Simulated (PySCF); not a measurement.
C$_{5}$H$_{8}$NOSi (doublet)

Input

```
{"job": {"kind": "epr", "basis": "pcH-1"}, "charge": 0, "multiplicity": 2}
N      0.743961     3.565862    -0.192783
C      0.404797     2.460704    -0.067987
C      0.089129     1.146351     0.065309
C     -1.303186     0.630174    -0.020016
C     -1.244002    -0.850402    -0.410902
C     -0.114711    -1.535336     0.365475
Si     1.288539    -0.256784     0.448179
O      2.360932    -0.567009    -0.731765
H     -1.764242     0.725885     0.972029
H     -1.915119     1.214829    -0.712524
H     -2.205554    -1.333132    -0.228669
H     -1.032055    -0.916996    -1.479840
H      0.171198    -2.467501    -0.114634
H     -0.456570    -1.786387     1.369445
H      1.957663    -0.093735     1.737393
H      3.011618     0.072420    -1.010121
```

Command:

```sh
OMP_NUM_THREADS=1 python probes_run.py task.json out
```

Geometry: GFN2-xTB.

These are results of PySCF, UKS B3LYP, pcH-1 on C H N O Si, non-relativistic, mean-field spin-orbit, GIAO, not measurements.

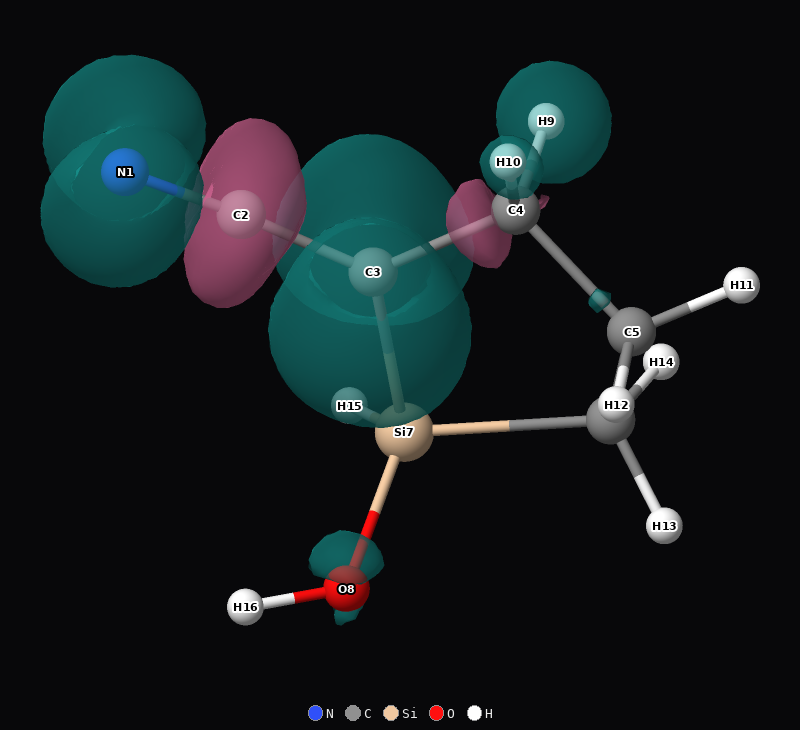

Figure 1. Isosurfaces of the spin density at +0.02 (teal) and −0.02 e/Å³ (pink), seen at an oblique angle.

Describe the spin distribution.

Answer. The unpaired spin (1 electron) lies mostly on C3 (about 0.5) and N1 (about 0.3), in electrons by Hirshfeld's partition.

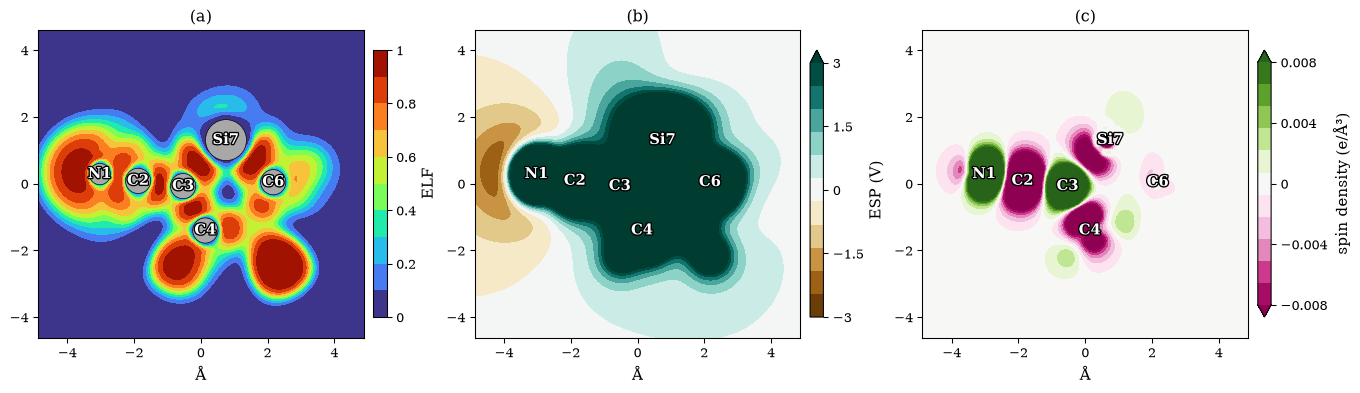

Figure 2. (a) electron localisation function; (b) molecular electrostatic potential; (c) spin density on the plane of atoms C4, C3 and Si7. Grey discs cover the atomic cores in the ELF map.

What does the map show?

Answer.
- Atoms in the plane: N, C and Si.
- C–N (1.16 Å): the ELF peaks at about 0.90 between the atoms (a multiple bond).
- C–C (1.36 Å): the ELF peaks at about 0.95 between the atoms (localised, covalent bonding).
- C–Si (1.89 Å): the ELF peaks at about 0.95 between the atoms; a covalent bond.
- C–C (1.49 Å): the ELF peaks at about 0.95 between the atoms (a shared electron pair).
- The ELF also peaks beside N1, away from the bonds: non-bonding electrons, paired or unpaired.
- In this plane, outside the dense part of the molecule, the potential is most negative (−2.3 V) near N1.

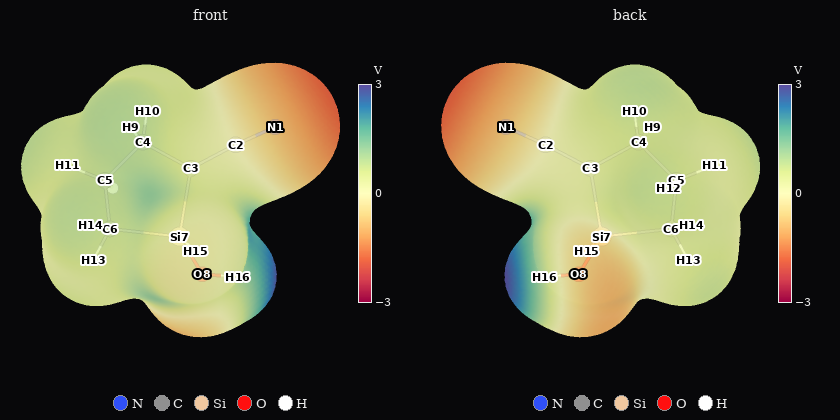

Figure 3. The molecular electrostatic potential painted on the density surface at 0.002 e/bohr³, seen from the front and from behind; the colour scale runs from red (negative) to blue (positive).

Where is the surface potential most negative and most positive?

Answer. The most negative region (about −1.9 V) lies over N1, the most positive (about +2.8 V) over H16. N1 is a likely acceptor of a hydrogen bond.

Time and hardware: the PySCF run behind this (16 atoms in its input) took 1.7 min (wall time) on one thread of Arm Neoverse V2, with a peak memory of 0.96 GiB. The host was shared with other jobs.
